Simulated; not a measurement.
# Na2N: a trial structure relaxed

Where does this trial cell of Na2N go when cell and atoms are let free?

Method: DFT PBE, scalar-relativistic, plane waves, PAW.

### 1 The starting structure

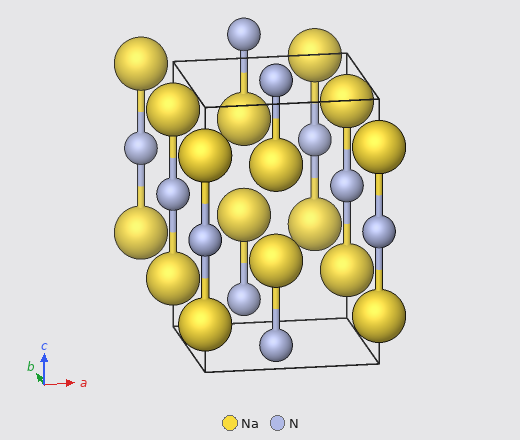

The starting structure, seen slightly off an axis (sodium yellow, nitrogen light blue). 1×2×1 cells are drawn. Atoms on the faces are drawn again on the opposite ones. The cell drawn here is the conventional one.

Structure file:

```cif
data_structure
_symmetry_space_group_name_H-M 'I4/mmm'
_symmetry_Int_Tables_number 139
_cell_length_a 4.2521
_cell_length_b 4.2521
_cell_length_c 6.6030
_cell_angle_alpha 90.000
_cell_angle_beta 90.000
_cell_angle_gamma 90.000
_cell_volume 119.39
loop_
_atom_site_label
_atom_site_type_symbol
_atom_site_symmetry_multiplicity
_atom_site_Wyckoff_symbol
_atom_site_fract_x
_atom_site_fract_y
_atom_site_fract_z
_atom_site_occupancy
Na1 Na 4 e 0.50000 0.50000 0.31880 1
N1 N 2 b 0.50000 0.50000 0.00000 1
```

A structure generator made this guess: random cell by space group and Wyckoff sites (I4/mmm, No. 139). The dimensions are guesses.

### 2 The guess as it stands, on a coarse mesh

Contents of input.yaml:

```yaml
crystal:
  lattice:
    - [-2.12606774, 2.12606774, 3.30147958]
    - [2.12606774, -2.12606774, 3.30147958]
    - [2.12606774, 2.12606774, -3.30147958]
  atoms:
    - { symbol: Na, position: [0.8187965, 0.8187965, 0.0] }
    - { symbol: Na, position: [0.1812035, 0.1812035, 0.0] }
    - { symbol: "N", position: [0.5, 0.5, 0.0] }
basis:
  ecutwfc: 420
kpoints:
  mp_grid: { grid: [6, 6, 6] }
hamiltonian:
  xc: pbe
scf:
  occupations: { method: gaussian, width: 0.1 }
  lower_state_search: "off"
output:
  forces: true
  stress: true
  eigenvalues: true
```

Started as:

```
$ dft run input.yaml --threads 1 --pin off --max-ram 2560MiB --backend cpu --events-out ev --progress --plain --runs-dir out
```

What it wrote, cut to the lines that bear on the results:

```text
[...]
SCF converged after 7 iterations
Free energy (F): -3353.699403 eV
[...]
E sigma→0 (E₀):  -3353.682324 eV
Entropy (-TS):   -0.034159 eV (-11.386 meV/atom)
Fermi energy:    2.221960 eV
[...]
--- Forces (eV/Å), atoms counted from 1 ---
  atom   1  Na     0.00000000     0.00000000     0.55491779
  atom   2  Na    -0.00000000    -0.00000000    -0.55491779
  atom   3  N      0.00000000     0.00000000     0.00000000
[...]
--- Stress (GPa, compression-positive) ---
       -6.271050      -0.000000       0.000000
       -0.000000      -6.271050      -0.000000
        0.000000      -0.000000      16.296641
  P = ⅓ Tr σ = 1.2515 GPa (12.515 kbar)
--- Band table (eV; the first three rows and the last of 30) ---
  k-point 0: bands = ["-49.3530", "-49.2740", "-21.4751", "-21.2338", "-21.2338", "-21.2205", "-21.2205", "-21.0484", "-9.0427", "2.2841", "2.4219", "2.4219", "2.9362", "11.0860", "11.3105", "11.3105"]
[...]
```

Run time: 2.5 s. Hardware: 1 thread of Arm Neoverse N1, shared host; peak memory 0.34 GiB.

From the probe: pressure 1.3 GPa, largest force 0.55 eV/Å, gap on this mesh none (metal). A cheap, loose relaxation comes first.

### 3 Spin check on a coarse mesh

input.yaml: that of step 2 with these lines changed.

```diff
@@ -8,3 +8,3 @@
     - { symbol: Na, position: [0.1812035, 0.1812035, 0.0] }
-    - { symbol: "N", position: [0.5, 0.5, 0.0] }
+    - { symbol: "N", position: [0.5, 0.5, 0.0], spin: 1.0 }
 basis:
@@ -22 +22,4 @@
   eigenvalues: true
+  populations: true
+magnetization:
+  spin_polarized: true
```

Started as:

```
$ dft run input.yaml --threads 1 --pin off --max-ram 2560MiB --backend cpu --events-out ev --progress --plain --runs-dir out
```

What it wrote, cut to the lines that bear on the results:

```text
[...]
SCF converged after 13 iterations
Magnetization: 1.0000 μB (12.0000 up, 11.0000 down)
Absolute magnetization: 1.2098 μB (∫|ρ↑−ρ↓|, with the PAW one-centre terms)
Spin contamination: 0.0349 ħ² per cell (⟨S²⟩ above its minimum at these occupations)
Per-site moments (μB) at R_I (Å): [(-0.0021955708230237164, 0.8683126113135131), (-0.002195570823023726, 0.868312611313513), (0.8418461166355924, 0.868312611313513)]
Free energy (F): -3353.929828 eV
[...]
E sigma→0 (E₀):  -3353.923819 eV
Entropy (-TS):   -0.012018 eV (-4.006 meV/atom)
Fermi energy:    2.715731 eV
[...]
--- Forces (eV/Å), atoms counted from 1 ---
  atom   1  Na     0.00000000     0.00000000     0.54318678
  atom   2  Na    -0.00000000    -0.00000000    -0.54318678
  atom   3  N      0.00000000     0.00000000     0.00000000
[...]
--- Stress (GPa, compression-positive) ---
       -5.738324      -0.000000       0.000000
       -0.000000      -5.738324       0.000000
        0.000000       0.000000      16.383357
  P = ⅓ Tr σ = 1.6356 GPa (16.356 kbar)
--- Band table (eV; the first three rows and the last of 60) ---
  k-point 0 ↑: bands = ["-49.3432", "-49.2643", "-21.4710", "-21.2212", "-21.2212", "-21.2080", "-21.2080", "-21.0440", "-9.6742", "1.7688", "1.7688", "1.8107", "2.9468", "11.3087", "11.3181", "11.3181"]
[...]
--- Löwdin populations: 3 sites ---
  site symbol       q [e]    m [muB]
     0     Na      8.3893    -0.0708
     1     Na      8.3893    -0.0708
     2      N      6.0864     1.1625
  spilling = 0.005870 (of n_electrons = 23.000000)
```

Wall time 7.7 s (1 thread of Arm Neoverse N1, shared host); peak memory 0.35 GiB.

Site by site:

```tsv
atom	moment in the atom's sphere (μB)	Löwdin electrons
Na1	0.00	8.39
Na2	0.00	8.39
N3	0.84	6.09
```

The same cell is solved with trial moments on N. The largest site moment that stays is 0.84 μB and the cell's total 1.00 μB. The workflow keeps spin only above 0.25 μB on a site, so spin is kept from here on.

### 4 A loose first relaxation

input.yaml: that of step 3 with these lines changed.

```diff
@@ -25 +25,6 @@
   spin_polarized: true
+relax:
+  adjacent_minimum: "off"
+  f_tol: 0.04
+  max_steps: 70
+  cell: { stress_tol: 0.4 }
```

Started as:

```
$ dft run input.yaml --threads 1 --pin off --max-ram 2560MiB --backend cpu --events-out ev --progress --plain --runs-dir out
```

What it wrote:

```text
Warning: RAYON_NUM_THREADS=1 ignored (pool sized by the plan → 1); use --threads N
Engine: dft, aarch64-unknown-linux-gnu
Pseudopotentials: kind: paw
Pseudopotential: Na, paw, valence charge 9, recommended cutoff 420 eV (normal), Na.paw
Pseudopotential: N, paw, valence charge 5, recommended cutoff 420 eV (normal), N.paw
Functional definition: PBE
  parameter kappa = 0.804
  parameter beta = 0.06672455060314922
  exchange = pbe_x(kappa = kappa, mu = beta*pi^2/3)
  correlation = pbe_c(beta = beta)
Crystal: 3 atoms, lattice volume = 59.693 Å³
Basis set: ecut = 420 eV, 1155 PW (Γ), exchange–correlation on 60×60×60 points (8 copies of the dense FFT grid, shifted against one another)
Bands: 16, of which v1, the nominal top of the filled ones, is band 12 counted from 1 (11 counted from 0)
Symmetry: 16 space group operations
Space group: I4/mmm (ITA 139), of the structure as read, at distance tolerance 3.9e-5 Å
Magnetic group: BNS 139.531 (UNI 1191), of the structure as read, at distance tolerance 3.9e-5 Å
k-points: 30 of 216
Non-local potential: Na, projectors of the file, l = 0: 3, l = 1: 2, l = 2: 1
Non-local potential: N, projectors of the file, l = 0: 2, l = 1: 2, l = 2: 1
PAW form: soft (Blöchl's): semilocal exchange-correlation on the pseudo side does not see the compensation charge
PAW one-centre angular grid: Na, 110 points (default); XC on 64 Gauss nodes
PAW one-centre angular grid: N, 110 points (default); XC on 64 Gauss nodes
Initial density: superposition of atomic densities (chi_scale 0.1, normalization cell, long waves kept (reshape's long-wave potential 0.00 eV rms))
Starting moments: Σ|m| = 1 μB on 1 of 3 sites
Initial wavefunctions: pseudopotential atomic-orbital guess
Functional: x = pbe(κ = 0.804, μ = 0.2195149727645171), c = pbe(β = 0.06672455060314922)
SCF iter   1: F=—  HF=-3354.274535 eV  |F-HF|=—  |Δ(HF+E_count)|=         —  Δρ=2.90e-2 (↑2.53e-2 ↓2.90e-2)  dr2=1.18e0  dr2_m=1.16e-2  M=1.009 μB ∫|m|=1.138 μB  β_m=1.00  ethr=3.10e-3  ⟨swp⟩=5.0  Hψ=4501  notcnv=0
preconditioner: auto → Kerker (q_TF=auto, 2.327 Å⁻¹)  [metal: Δε(μ)=0.033 eV  Ē_g=8.812 eV  σ=0.100 eV  W_gap=0.18  n_scr=14 (ndim 8)  ℏωp=12.7 eV  f_vac=0.000  D(μ)=2.13/eV (n_scr^D=14)]
spin=Collinear: Kerker preconditioning applied to the charge; magnetization (m = ρ↑ − ρ↓) channel mixes plain (no charge-response kernel on spin).
SCF iter   2: F=—  HF=-3354.054364 eV  |F-HF|=—  |Δ(HF+E_count)|=   2.20e-1  Δρ=1.86e-2 (↑1.52e-2 ↓1.86e-2)  dr2=4.65e-1  dr2_m=5.23e-3  M=1.002 μB ∫|m|=1.167 μB  β_m=1.00  ethr=3.10e-3  ⟨swp⟩=2.1  Hψ=1719  notcnv=0  defer=6
SCF iter   3: F=—  HF=-3353.939571 eV  |F-HF|=—  |Δ(HF+E_count)|=   1.15e-1  Δρ=7.33e-3 (↑6.62e-3 ↓7.33e-3)  dr2=1.32e-1  dr2_m=1.11e-3  M=1.000 μB ∫|m|=1.175 μB  β_m=1.00  ethr=2.02e-3  ⟨swp⟩=3.0  Hψ=1792  notcnv=0  defer=6
SCF iter   4: F=—  HF=-3353.918910 eV  |F-HF|=—  |Δ(HF+E_count)|=   2.07e-2  Δρ=3.66e-3 (↑2.95e-3 ↓3.66e-3)  dr2=1.69e-2  dr2_m=7.47e-4  M=1.000 μB ∫|m|=1.190 μB  β_m=1.00  ethr=5.75e-4  ⟨swp⟩=3.0  Hψ=1853  notcnv=0  defer=6
SCF iter   5: F=—  HF=-3353.924082 eV  |F-HF|=—  |Δ(HF+E_count)|=   5.17e-3  Δρ=3.43e-3 (↑1.93e-3 ↓3.43e-3)  dr2=6.88e-3  dr2_m=5.57e-4  M=1.000 μB ∫|m|=1.200 μB  β_m=1.00  ethr=7.33e-5  ⟨swp⟩=1.6  Hψ=1131  notcnv=0  defer=6
SCF iter   6: F=—  HF=-3353.928776 eV  |F-HF|=—  |Δ(HF+E_count)|=   4.69e-3  Δρ=1.21e-3 (↑8.36e-4 ↓1.21e-3)  dr2=1.16e-3  dr2_m=1.32e-4  M=1.000 μB ∫|m|=1.202 μB  β_m=1.00  ethr=2.99e-5  ⟨swp⟩=3.0  Hψ=1718  notcnv=0  defer=6
SCF iter   7: F=—  HF=-3353.929285 eV  |F-HF|=—  |Δ(HF+E_count)|=   5.10e-4  Δρ=8.67e-4 (↑3.65e-4 ↓8.67e-4)  dr2=4.73e-4  dr2_m=6.85e-5  M=1.000 μB ∫|m|=1.204 μB  β_m=0.30  ethr=5.05e-6  ⟨swp⟩=2.0  Hψ=1634  notcnv=0  defer=6
Mixer restart at iter 7: flushing history
spin-set hold released at iteration 7 (site moments contracting): the magnetisation degrees of freedom join the quasi-Newton model from the next iteration; the mixer history was flushed
SCF iter   8: F=—  HF=-3353.929558 eV  |F-HF|=—  |Δ(HF+E_count)|=   2.73e-4  Δρ=6.60e-4 (↑2.90e-4 ↓6.60e-4)  dr2=3.00e-4  dr2_m=4.39e-5  M=1.000 μB ∫|m|=1.205 μB  β_m=0.65  ethr=2.06e-6  ⟨swp⟩=1.0  Hψ=962  notcnv=0  defer=6
SCF iter   9: F=—  HF=-3353.929917 eV  |F-HF|=—  |Δ(HF+E_count)|=   3.59e-4  Δρ=1.73e-4 (↑9.81e-5 ↓1.73e-4)  dr2=3.03e-5  dr2_m=4.55e-6  M=1.000 μB ∫|m|=1.207 μB  β_m=0.69  ethr=1.30e-6  ⟨swp⟩=2.0  Hψ=1165  notcnv=0  defer=6
SCF iter  10: F=—  HF=-3353.929821 eV  |F-HF|=—  |Δ(HF+E_count)|=   9.63e-5  Δρ=6.93e-5 (↑5.84e-5 ↓6.93e-5)  dr2=7.78e-6  dr2_m=1.15e-6  M=1.000 μB ∫|m|=1.207 μB  β_m=0.85  ethr=1.32e-7  ⟨swp⟩=2.0  Hψ=1144  notcnv=0  defer=5
SCF iter  11: F=—  HF=-3353.929828 eV  |F-HF|=—  |Δ(HF+E_count)|=   6.84e-6  Δρ=2.92e-5 (↑1.86e-5 ↓2.92e-5)  dr2=1.29e-6  dr2_m=8.52e-8  M=1.000 μB ∫|m|=1.208 μB  β_m=0.83  ethr=3.38e-8  ⟨swp⟩=2.0  Hψ=1168  notcnv=0  defer=5
SCF iter  12: F=—  HF=-3353.929828 eV  |F-HF|=—  |Δ(HF+E_count)|=   3.46e-8  Δρ=8.05e-6 (↑7.46e-6 ↓8.05e-6)  dr2=1.94e-7  dr2_m=1.82e-9  M=1.000 μB ∫|m|=1.208 μB  β_m=0.91  ethr=5.59e-9  ⟨swp⟩=2.4  Hψ=1566  notcnv=0  defer=5
iter 13 did not close the SCF: its close was put off until two iterations running show no level that it waits for move by more than its bar (scf_convergence_deferred on its scf_iter line)
SCF iter  13: F=-3353.929828 eV  HF=-3353.929828 eV  |F-HF|=1.39e-8  |Δ(HF+E_count)|=   1.52e-7  Δρ=2.95e-6 (↑2.36e-6 ↓2.95e-6)  dr2=2.04e-8  dr2_m=4.40e-10  M=1.000 μB ∫|m|=1.208 μB  β_m=0.96  ethr=4.35e-10  ⟨swp⟩=5.3  Hψ=3717  notcnv=0
iter 14 did not close the SCF: its close was put off until two iterations running show no level that it waits for move by more than its bar (scf_convergence_deferred on its scf_iter line)
SCF iter  14: F=-3353.929828 eV  HF=-3353.929828 eV  |F-HF|=1.63e-9  |Δ(HF+E_count)|=   1.68e-8  Δρ=1.95e-6 (↑6.47e-7 ↓1.95e-6)  dr2=1.28e-9  dr2_m=5.96e-10  M=1.000 μB ∫|m|=1.208 μB  β_m=0.98  ethr=8.88e-11  ⟨swp⟩=2.0  Hψ=2903  notcnv=0
SCF iter  15: F=-3353.929828 eV  HF=-3353.929828 eV  |F-HF|=1.51e-10  |Δ(HF+E_count)|=   2.53e-9  Δρ=8.01e-7 (↑2.49e-7 ↓8.01e-7)  dr2=2.10e-10  dr2_m=1.17e-10  M=1.000 μB ∫|m|=1.208 μB  ethr=5.56e-12  ⟨swp⟩=1.0  Hψ=2374  notcnv=0
SCF 1 converged in 15 iterations: F = -3353.929828 eV  dr2 = 2.10e-10
relax step   1: F+E_penalty+E_count = -3353.92982806 eV  Δ(F+E_penalty+E_count) = +0.000e0 eV  max|allowed force component| = 5.431e-1 eV/Å  Δτ_max = 0.0000 Å  P = +1.636 GPa  Ω = 59.693 Å³  (15 SCF iters, dr2 threshold 1.00e-7 eV, accepted)
[... from here on, the SCF cycles and remarks between the steps are left out ...]
relax step   2: F+E_penalty+E_count = -3354.28466116 eV  Δ(F+E_penalty+E_count) = -3.548e-1 eV  max|allowed force component| = 4.299e-1 eV/Å  Δτ_max = 0.0119 Å  P = +0.596 GPa  Ω = 55.544 Å³  energy of the carried Pulay correction = +4.034e-3 eV  (9 SCF iters, dr2 threshold 3.00e-7 eV, accepted)
relax step   3: F+E_penalty+E_count = -3354.59176466 eV  Δ(F+E_penalty+E_count) = -3.071e-1 eV  max|allowed force component| = 2.082e-1 eV/Å  Δτ_max = 0.0378 Å  P = -0.887 GPa  Ω = 51.794 Å³  energy of the carried Pulay correction = +7.939e-3 eV  (9 SCF iters, dr2 threshold 3.00e-7 eV, accepted)
relax step   4: F+E_penalty+E_count = -3354.76997958 eV  Δ(F+E_penalty+E_count) = -1.782e-1 eV  max|allowed force component| = 2.310e-1 eV/Å  Δτ_max = 0.0349 Å  P = -0.415 GPa  Ω = 47.235 Å³  energy of the carried Pulay correction = +1.306e-2 eV  (7 SCF iters, dr2 threshold 3.00e-7 eV, accepted)
relax step   5: F+E_penalty+E_count = -3354.86220705 eV  Δ(F+E_penalty+E_count) = -9.223e-2 eV  max|allowed force component| = 2.341e-1 eV/Å  Δτ_max = 0.0979 Å  P = +1.084 GPa  Ω = 43.068 Å³  energy of the carried Pulay correction = +1.814e-2 eV  (9 SCF iters, dr2 threshold 3.00e-7 eV, accepted)
relax step   6: F+E_penalty+E_count = -3354.87059249 eV  Δ(F+E_penalty+E_count) = -8.385e-3 eV  max|allowed force component| = 2.085e-1 eV/Å  Δτ_max = 0.0275 Å  P = +1.475 GPa  Ω = 42.325 Å³  energy of the carried Pulay correction = +1.909e-2 eV  (7 SCF iters, dr2 threshold 3.00e-7 eV, accepted)
relax step   7: F+E_penalty+E_count = -3354.87994522 eV  Δ(F+E_penalty+E_count) = -9.353e-3 eV  max|allowed force component| = 9.256e-3 eV/Å  Δτ_max = 0.0340 Å  P = -0.402 GPa  Ω = 44.091 Å³  energy of the carried Pulay correction = +1.685e-2 eV  (8 SCF iters, dr2 threshold 3.00e-7 eV, accepted)
relax step   8: F+E_penalty+E_count = -3354.88120493 eV  Δ(F+E_penalty+E_count) = -1.260e-3 eV  max|allowed force component| = 2.475e-3 eV/Å  Δτ_max = 0.0050 Å  P = +0.004 GPa  Ω = 43.703 Å³  energy of the carried Pulay correction = +1.734e-2 eV  (6 SCF iters, dr2 threshold 3.00e-7 eV, accepted)
relax step   9: F+E_penalty+E_count = -3354.89325615 eV  Δ(F+E_penalty+E_count) = -1.205e-2 eV  max|allowed force component| = 1.076e-3 eV/Å  Δτ_max = 0.0000 Å  P = +0.292 GPa  Ω = 43.703 Å³  stress off target by 1.13e0 GPa  SCF on the basis re-selected at this cell (its energy is not comparable with the rows above)  (6 SCF iters)
relax step  10: F+E_penalty+E_count = -3354.89637140 eV  Δ(F+E_penalty+E_count) = -3.115e-3 eV  max|allowed force component| = 1.174e-2 eV/Å  Δτ_max = 0.0141 Å  P = +0.119 GPa  Ω = 43.872 Å³  energy of the carried Pulay correction = -3.301e-4 eV  (6 SCF iters, dr2 threshold 3.00e-7 eV, accepted)
relax step  11: F+E_penalty+E_count = -3354.89690410 eV  Δ(F+E_penalty+E_count) = -5.327e-4 eV  max|allowed force component| = 1.162e-2 eV/Å  Δτ_max = 0.0000 Å  P = +0.132 GPa  Ω = 43.872 Å³  stress off target by 3.21e-1 GPa  SCF on the basis re-selected at this cell (its energy is not comparable with the rows above)  (5 SCF iters)
basis re-selected at this cell: Δ(F+E_penalty+E_count) = -5.327e-4 eV, ΔP = +0.014 GPa vs the last step (what re-selecting the basis moved, of the pressure what is left beyond the Pulay correction that the steps carried, after the strain that the cell walked since its last selection, with what the two solves' SCF thresholds leave and, on support functions, any second-order correction that the steps lacked; it is no measure of the basis error at this ecutwfc). This SCF's stress stands 3.21e-1 GPa from its target on what of the cell is left free (relax.cell.stress_tol is 4.00e-1 GPa) and its largest allowed force component is 1.16e-2 eV/Å (relax.f_tol is 4.00e-2 eV/Å): within both
SCF converged after 5 iterations
Magnetization: 0.9996 μB (11.9998 up, 11.0002 down)
Absolute magnetization: 1.0877 μB (∫|ρ↑−ρ↓|, with the PAW one-centre terms)
Spin contamination: 0.0142 ħ² per cell (⟨S²⟩ above its minimum at these occupations)
Per-site moments (μB) at R_I (Å): [(-0.0029739004044485205, 0.9646075556534927), (-0.0029739004044483748, 0.9646075556534927), (0.9455763850447905, 1.094548669565033)]
Free energy (F): -3354.896904 eV
Harris-Foulkes:  -3354.896904 eV  (|F-HF|=1.19e-9)
Internal energy: -3354.894683 eV  (E = F + TS)
E sigma→0 (E₀):  -3354.895793 eV
Entropy (-TS):   -0.002222 eV (-0.741 meV/atom)
Fermi energy:    4.630779 eV
--- Per-component energies (eV) ---
  E_band       = -411.673121
  E_kinetic    = 366.910160
  E_local      = -2556.769278  (includes V_loc(G=0)·N_el)
  E_nonlocal   = 277.041850
  E_hartree    = 887.028495
  E_xc         = -137.527843
  E_vxc        = -175.762522  (∫ρ·V_xc dr)
  E_paw        = -652.386158  (= ΣΔE_a)
  E_vpaw       = -97.150445  (= ΣTr[D̂ρ^β])
  E_aug_tail   = 0.000076  (compensation charges beyond the density's cutoff)
  E_ewald      = -1539.191984
  E_smearing   = -0.002222  (= −TS)
  E_closure    = -0.000000  (closes the sum)
  Σ components = -3354.896904   (vs F -3354.896904, Δ=0.00e0)
--- Forces (eV/Å), atoms counted from 1 ---
  atom   1  Na     0.00000000     0.00000000     0.01161626
  atom   2  Na    -0.00000000    -0.00000000    -0.01161626
  atom   3  N     -0.00000000     0.00000000    -0.00000000
  max |Σ_I F_I| component: 2.26e-17 eV/Å
--- Stress (GPa, compression-positive) ---
        0.037572       0.000000       0.000000
        0.000000       0.037572      -0.000000
       -0.000000      -0.000000       0.321369
  P = ⅓ Tr σ = 0.1322 GPa (1.322 kbar)
--- Band table (eV; the first three rows and the last of 60) ---
  k-point 0 ↑: bands = ["-47.1089", "-46.9887", "-19.3086", "-18.9606", "-18.9606", "-18.8982", "-18.8982", "-18.7386", "-7.8448", "3.7079", "4.3009", "4.3009", "5.7542", "13.0302", "14.8300", "15.2147"]
  k-point 1 ↑: bands = ["-47.1019", "-46.9929", "-19.3003", "-18.9794", "-18.9490", "-18.9463", "-18.9039", "-18.7352", "-7.6427", "3.3649", "3.8359", "3.8513", "7.0584", "12.3795", "13.8820", "15.1797"]
  k-point 2 ↑: bands = ["-47.0880", "-47.0015", "-19.2752", "-19.0519", "-19.0169", "-18.9155", "-18.8959", "-18.7486", "-7.2716", "2.6736", "3.0981", "3.9852", "9.1031", "10.5988", "13.6315", "14.6743"]
  k-point 29 ↓: bands = ["-47.0684", "-47.0367", "-19.2334", "-19.0336", "-19.0336", "-18.8469", "-18.8342", "-18.8342", "-6.2974", "2.1660", "5.9014", "5.9014", "9.9534", "10.5924", "12.4383", "17.4422"]
--- Relaxed structure (9 steps of the walk, 9 accepted, 2 SCFs on fresh bases) ---
  F+E_penalty+E_count = -3354.89690410 eV   max|allowed force component| = 1.162e-2 eV/Å   (the final SCF, on the basis selected at the relaxed cell)
  cell:  # Å, volume = 43.8720 Å³
    - [-1.6842988909073913, 1.6842988909073913, 3.8662448466246087]
    - [1.6842988909073913, -1.6842988909073913, 3.8662448466246087]
    - [1.6842988909073913, 1.6842988909073913, -3.8662448466246087]
  atoms:
    - { symbol: Na, position: [0.8487910975683849, 0.8487910975683849, 2.8290484102910975e-33] }
    - { symbol: Na, position: [0.15120890243161525, 0.15120890243161525, 2.8509439558101654e-33] }
    - { symbol: N, position: [0.5, 0.5, -5.8294131090980155e-33] }
--- Löwdin populations: 3 sites ---
  site symbol       q [e]    m [muB]
     0     Na      8.3672    -0.0350
     1     Na      8.3672    -0.0350
     2      N      6.1442     1.0795
  spilling = 0.005278 (of n_electrons = 23.000000)
```

Wall time 66 s (1 thread of Arm Neoverse N1, shared host); peak memory 0.37 GiB.

Step by step:

| step | energy from step 1 (eV/cell) | largest force component (eV/Å) | pressure (GPa) | volume (Å³) |
| --- | --- | --- | --- | --- |
| 1 | 0.0000 | 0.5431 | 1.64 | 59.69 |
| 2 | -0.3548 | 0.4299 | 0.60 | 55.54 |
| 3 | -0.6619 | 0.2082 | -0.89 | 51.79 |
| 4 | -0.8402 | 0.2310 | -0.41 | 47.24 |
| 5 | -0.9324 | 0.2341 | 1.08 | 43.07 |
| 6 | -0.9408 | 0.2085 | 1.47 | 42.32 |
| 7 | -0.9501 | 0.0093 | -0.40 | 44.09 |
| 8 | -0.9514 | 0.0025 | 0.00 | 43.70 |
| 9 | -0.9634 | 0.0011 | 0.29 | 43.70 |
| 10 | -0.9665 | 0.0117 | 0.12 | 43.87 |
| 11 | -0.9671 | 0.0116 | 0.13 | 43.87 |

Step 1 is the start. Steps 9, 11 each repeat the geometry before them on a plane-wave basis chosen anew, so the energy can jump there without any move.

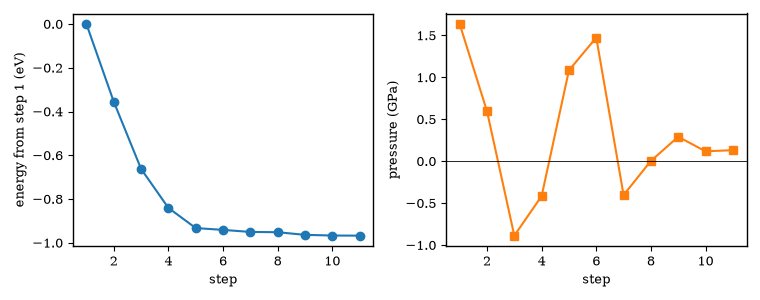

Energy and pressure along the relaxation.

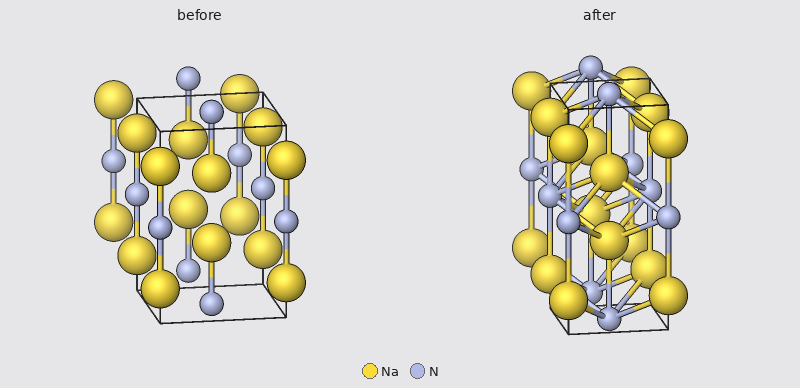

The structure before (left) and after (right) the relaxation, drawn at the same scale.

Lengths and angles in the start's conventional setting:

|  | before | after | change |
| --- | --- | --- | --- |
| a (Å) | 4.252 | 3.369 | -20.8 % |
| b (Å) | 4.252 | 3.369 | -20.8 % |
| c (Å) | 6.603 | 7.732 | +17.1 % |
| volume (Å³/atom) | 19.90 | 14.62 | -26.5 % |
| shortest distance (Å) | 2.105 | 2.338 | +11.1 % |
| space group (0.01 Å) | I4/mmm | I4/mmm | same |

The run keeps the 16 symmetry operations of the start, so it could not have lowered the symmetry.

Site by site:

```tsv
atom	moment in the atom's sphere (μB)	Löwdin electrons
Na1	0.00	8.37
Na2	0.00	8.37
N3	0.95	6.14
```

(Continued in part 2 of 2.)
